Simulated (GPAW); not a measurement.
Property calculation, with input and output: SnH3S

The run: property calculation of SnH3S, multiplicity 2, SMILES [SH][SnH2]. Method and program: PBE/real-space grid, UKS, scalar-relativistic datasets (GPAW 26.7.0).

The geometry comes from this level: GFN2-xTB.

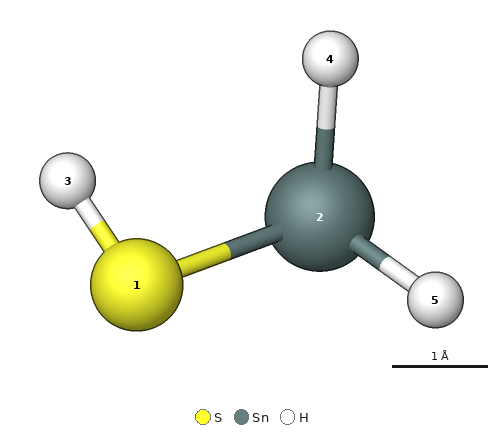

Fig. 1: The input geometry (ball-and-stick view, seen at a tilt; atoms are numbered from 1 in the order of the input). Sticks mark near contacts. Bond lengths as drawn: H–S 1.33 Å, H–Sn 1.81 to 1.82 Å and S–Sn 2.47 Å.

**The input (calc.py)**
```python
import numpy as np
from ase.io.zmatrix import parse_zmatrix
from ase.units import Debye
from gpaw import GPAW

atoms = parse_zmatrix("""
S
Sn 1 2.469482
H 1 1.32597 2 96.81095
H 2 1.823788 1 94.92393 3 46.801
H 2 1.808758 4 99.87482 3 -114.85284
""")
atoms.center(vacuum=4.5)
atoms.set_initial_magnetic_moments([0.5, 0.5, 0.0, 0.0, 0.0])

dft = GPAW(mode='fd',
           xc='PBE',
           occupations={'name': 'fermi-dirac', 'width': 0.0, 'fixmagmom': True},
           h=0.18,
           maxiter=150,
           symmetry='off',
           txt='-')
atoms.calc = dft

energy = atoms.get_potential_energy()
print(f'Energy = {energy:.5f} eV')
forces = atoms.get_forces()
print('Forces (eV/Ang)')
for symbol, f in zip(atoms.symbols, forces):
    print(f'{symbol:2} {f[0]:9.4f} {f[1]:9.4f} {f[2]:9.4f}')
dipole = atoms.get_dipole_moment() / Debye
print(f'Dipole = {np.linalg.norm(dipole):.3f} D')
print('Moments:', atoms.get_magnetic_moments().round(3))
```

Launched with:
```bash
python calc.py
```

**The program's output**
```
__  _  _
 | _ |_)|_||  |
 |__||  | ||/\| - 26.7.0

units:  Angstrom and eV
cores:  1
OpenMP: False

Versions:
  Python: 3.12.14
  ASE:    3.29.0
  Numpy:  2.5.5
  Scipy:  1.18.1
  Libxc:  7.0.0

Input parameters:
  mode=FD(),
  h=0.18,
  maxiter=150,
  occupations=Occupations(name='fermi-dirac', width=0.0, fixmagmom=True),
  symmetry=Symmetry(point_group=False, time_reversal=False),
  xc=XC(name='PBE')

Diagonalizing LCAO Hamiltonian
Converting LCAO to fd mode
        .----------------------------.
       /|                            |
      / |                            |
     /  |                            |
    /   |                            |
   /    |                            |
  /     |                            |
 *      |                            |
 |      |              H             |
 |      |                            |
 |      |       H     H              |
 |      |       S     Sn             |
 |      |                            |
 |      .----------------------------.
 |     /                            /
 |    /                            /
 |   /                            /
 |  /                            /
 | /                            /
 |/                            /
 *----------------------------*

Atoms  # Å, Bohr magnetons
|   | symbol |        x |        y |        z |    initial magnetic moments |
|---|--------|----------|----------|----------|-----------------------------|
| 0 |      S | 4.657252 | 6.014702 | 4.500000 | ( 0.0000,  0.0000,  0.5000) |
| 1 |     Sn | 7.126734 | 6.014702 | 4.500000 | ( 0.0000,  0.0000,  0.5000) |
| 2 |      H | 4.500000 | 7.331315 | 4.500000 | ( 0.0000,  0.0000,  0.0000) |
| 3 |      H | 7.283275 | 7.258540 | 5.824600 | ( 0.0000,  0.0000,  0.0000) |
| 4 |      H | 7.262442 | 4.500000 | 5.479217 | ( 0.0000,  0.0000,  0.0000) |

Unit cell  # Å
| periodic |         x |         y |         z |   lengths |    angles |
|----------|-----------|-----------|-----------|-----------|-----------|
|       no | 11.783275 |  0.000000 |  0.000000 | 11.783275 | 90.000000 |
|       no |  0.000000 | 11.831315 |  0.000000 | 11.831315 | 90.000000 |
|       no |  0.000000 |  0.000000 | 10.324600 | 10.324600 | 90.000000 |

Number of symmetries: 1
Symmetry operations  # r_c * U_cc + t_c -> r_c
|   | kind |            matrix            |
|---|------|------------------------------|
| 0 |  E   |  1, 0, 0,  0, 1, 0,  0, 0, 1 |

BZ-sampling:
  Number of BZ points: 1
  Number of IBZ points: 1

  Monkhorst-Pack size: [1, 1, 1]
  Monkhorst-Pack shift: [0, 0, 0]

K-points  # in reciprocal-cell coordinates
|   |                                coordinates |     weight |
|---|--------------------------------------------|------------|
| 0 | (  0.00000000,   0.00000000,   0.00000000) | 1.00000000 |

Uniform wave function grid shape: (np.int64(63), np.int64(63), np.int64(55))
Spin-components: 2 (collinear spins)
Bands:           16
Projectors:      20
Spin-degeneracy: 1
Datatype:        float64

  Storage: CPU
  Wave functions: 55_883_520 bytes (55_883_520 per core)

Parallelization:
  kpt:    1
  domain: 1
  band:   1

Density:
  Valence electrons: 23.0
  Components: 2
  Grid points: [64 64 56]
  Charge: 0.0  # |e|

Potential:
  Grid points: [64 64 56]

species:
  S:
    name:    Sulfur
    Z:       16.0
    valence: 6
    core:    10
    charge:  0.0  # [|e|]
    file:    S.PBE.gz
    compensation charges:
      type: gauss
      rc: 0.24  # [Å]
      lmax: 2
    cutoffs:
      filter: 1.77  # [Å]
      core: 1.66  # [Å]
    projectors
    | kind |    occ | energy [eV] | rcut [Å] |
    |------|--------|-------------|----------|
    |   3s |  2.000 |     -17.254 |    0.974 |
    |   3p |  4.000 |      -7.008 |    0.979 |
    |    s |        |       9.957 |    0.974 |
    |    p |        |      20.203 |    0.979 |
    |    d |        |       0.000 |    0.900 |

    Using partial waves for S as LCAO basis

  Sn:
    name:    Tin
    Z:       50.0
    valence: 14
    core:    36
    charge:  0.0  # [|e|]
    file:    Sn.PBE.gz
    compensation charges:
      type: gauss
      rc: 0.38  # [Å]
      lmax: 2
    cutoffs:
      filter: 2.23  # [Å]
      core: 2.35  # [Å]
    projectors
    | kind |    occ | energy [eV] | rcut [Å] |
    |------|--------|-------------|----------|
    |   5s |  2.000 |     -10.538 |    1.201 |
    |   5p |  2.000 |      -3.696 |    1.270 |
    |   4d | 10.000 |     -25.845 |    1.185 |
    |    s |        |      16.674 |    1.201 |
    |    p |        |      23.515 |    1.270 |
    |    d |        |       1.367 |    1.185 |

    Using partial waves for Sn as LCAO basis

  H:
    name:    Hydrogen
    Z:       1.0
    valence: 1
    core:    0
    charge:  0.0  # [|e|]
    file:    H.PBE.gz
    compensation charges:
      type: gauss
      rc: 0.15  # [Å]
      lmax: 2
    cutoffs:
      filter: 0.85  # [Å]
      core: 0.53  # [Å]
    projectors
    | kind |    occ | energy [eV] | rcut [Å] |
    |------|--------|-------------|----------|
    |   1s |  1.000 |      -6.494 |    0.476 |
    |    s |        |      20.717 |    0.476 |
    |    p |        |       0.000 |    0.476 |

    Using partial waves for H as LCAO basis

Reference energy: -178905.783691  # eV

eigensolver:
  PPCG
  Converge bands: occupied
  niter=2

density mixing:
  MSR1-Mixer
  Pratt-step length: 0.05
  Maximum mixing coefficient: 0.75
  Old densities: 10
  SVD Regularization: 0.005
  Good broyden scale: 1.0
  Trust region scale: 1.0
  Backstep threshold: 4.0
  History deletion threshold: 6.0
  Fourier metric: weight=20.0, sigma=0.015

occupation numbers:
  Fixed magnetic moment: 1.000
  # Zero width

FastPoissonSolver using
    Stencil: 6*3+1=19 point O(h^6) finite-difference Laplacian
    FFT axes: []
    FST axes: [np.int64(2), np.int64(0), np.int64(1)]

xc functional:
  name: PBE with 2 nearest neighbor stencil
interpolation: tri-quintic # 5. degree polynomial

Initialization done in: 14.120 s

convergence criteria:
- Maximum [total energy] change in last 3 cyles: 0.0005 eV / valence electron
- Maximum integral of absolute [dens]ity change: 0.0001 electrons / valence electron
- Maximum integral of absolute [eigenst]ate change: 4e-08 eV^2 / valence electron
maximum number of iterations: 150

SCF iterations
|iter     |     time |      energy | eigst |  dens |  magmom |
|---------|----------|-------------|-------|-------|---------|
|iter:   1| 00:00:21 |  -17.322998 | +0.77 |       |  +0.9915|
|iter:   2| 00:00:32 |  -17.237913 | -0.42 | -0.81 |  +0.9919|
|iter:   3| 00:00:42 |  -16.704963 | -0.08 | -0.85 |  +0.9974|
|iter:   4| 00:00:52 |  -16.629264 | -0.47 | -1.28 |  +0.9987|
|iter:   5| 00:01:04 |  -16.630963 | -1.20 | -1.60 |  +0.9993|
|iter:   6| 00:01:14 |  -16.630907c| -1.78 | -1.78 |  +0.9998|
|iter:   7| 00:01:25 |  -16.632220c| -2.52 | -2.22 |  +0.9999|
|iter:   8| 00:01:36 |  -16.632517c| -3.22 | -2.61 |  +1.0000|
|iter:   9| 00:01:47 |  -16.632568c| -3.87 | -3.05 |  +1.0000|
|iter:  10| 00:01:57 |  -16.632577c| -4.47 | -3.48 |  +1.0000|
|iter:  11| 00:02:09 |  -16.632580c| -5.03 | -3.90 |  +1.0000|
|iter:  12| 00:02:19 |  -16.632580c| -5.73 | -4.44c|  +1.0000|
|iter:  13| 00:02:30 |  -16.632580c| -6.27 | -4.78c|  +1.0000|
|iter:  14| 00:02:40 |  -16.632580c| -6.88 | -5.20c|  +1.0000|
|iter:  15| 00:02:50 |  -16.632580c| -7.39 | -5.46c|  +1.0000|
|iter:  16| 00:02:58 |  -16.632580c| -7.75c| -5.87c|  +1.0000|

Converged in 16 steps
SCF loop duration: 163.126 s (10.195 s/step)
Energy contributions relative to reference atoms: (reference = -178905.783691)

Energy contributions:
  Kinetic:          16.525641
  Coulomb:         -19.377013
  Zero:              0.129662
  External:          0.000000
  Xc:              -13.910870
  Entropy:           0.000000
  Spinorbit:         0.000000
  ----------------------------
  Free energy:     -16.632580
  Extrapolated:    -16.632580

dipole moment: (0.241548, 0.153613, -0.159832)  # |e|*Ang

Total magnetic moment: (0.000000, 0.000000, 1.000000)

Local magnetic moments
|        x |        y |         z |
|----------|----------|-----------|
| 0.000000 | 0.000000 |  0.127930 |  # S    0
| 0.000000 | 0.000000 |  0.196690 |  # Sn   1
| 0.000000 | 0.000000 | -0.001466 |  # H    2
| 0.000000 | 0.000000 |  0.039435 |  # H    3
| 0.000000 | 0.000000 |  0.035059 |  # H    4

Fermi levels: -3.202, -5.206
Eigenvalues  # (at kpt = [0.000, 0.000, 0.000])
| band index |      eig [eV] | occ [0-1] |      eig [eV] | occ [0-1] |
|------------|---------------|-----------|---------------|-----------|
|          0 |       -25.994 |     1.000 |       -25.926 |     1.000 |
|        ... |               |           |               |           |
|          4 |       -25.821 |     1.000 |       -25.750 |     1.000 |
|          5 |       -18.102 |     1.000 |       -17.923 |     1.000 |
|          6 |       -12.291 |     1.000 |       -12.010 |     1.000 |
|          7 |        -9.970 |     1.000 |        -9.861 |     1.000 |
|          8 |        -7.828 |     1.000 |        -7.535 |     1.000 |
|          9 |        -7.596 |     1.000 |        -7.260 |     1.000 |
|         10 |        -6.777 |     1.000 |        -6.457 |     1.000 |
|         11 |        -5.610 |     1.000 |        -4.802 |     0.000 |
|         12 |        -1.602 |     0.000 |        -1.357 |     0.000 |
|         13 |        -0.942 |     0.000 |        -0.740 |     0.000 |
|         14 |        -0.774 |     0.000 |        -0.438 |     0.000 |
|         15 |        -0.101 |     0.000 |         0.098 |     0.000 |

Gap: 3.200 eV
Transition (v -> c):
  (s=1, k=0, n=11, [0.00, 0.00, 0.00]) -> (s=0, k=0, n=12, [0.00, 0.00, 0.00])
No difference between direct/indirect transitions
vacuum-level: 0.000  # V
Energy = -16.63258 eV

Forces  # eV/Ang
|        x |        y |        z |
|----------|----------|----------|
|  0.03702 | -0.84027 | -0.13665 |  # S    0
| -0.34386 |  0.02561 |  1.33084 |  # Sn   1
|  0.00880 |  0.74266 | -0.01691 |  # H    2
|  0.18008 | -0.25416 | -0.62976 |  # H    3
|  0.09877 |  0.31827 | -0.51254 |  # H    4

Force computation time: 0.591  # s
Forces (eV/Ang)
S     0.0370   -0.8403   -0.1366
Sn   -0.3439    0.0256    1.3308
H     0.0088    0.7427   -0.0169
H     0.1801   -0.2542   -0.6298
H     0.0988    0.3183   -0.5125
Dipole = 1.575 D
Moments: [ 0.128  0.197 -0.001  0.039  0.035]
```

**Results in brief**

| quantity | value |
| --- | --- |
| outcome | converged |
| energy relative to the program's reference atoms | −16.6326 eV |
| largest force | 1.375 eV/Å |
| dipole moment | 1.57 D |
| hardware | 1 thread of AMD EPYC (Zen 3), 189 GiB of memory available, shared host |
| wall time | 3 min |
| peak memory | 0.79 GiB |
